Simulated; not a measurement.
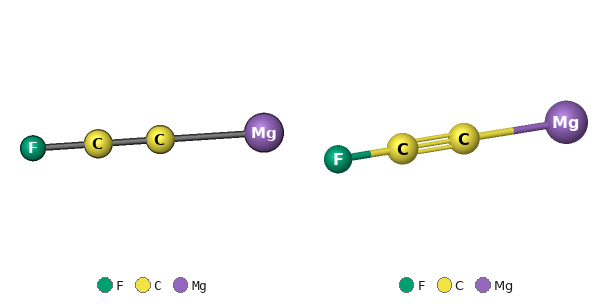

Source: calculation with the program.

Two views of one molecule.

State: neutral, doublet.

What does the picture show?

Formula C2FMg. Its SMILES string is `FC#[C][Mg]`. Among its groups: alkyne, C–F bond. The point group is C∞v. It is an open-shell species. All atoms lie on one line. Coordination: 2 C linear.

The PBE0-D4/def2-TZVP relaxation behind this (4 atoms in its input) took 36 s of wall time on 2 threads of Arm Neoverse N1. The host was shared, and the program was a development build.
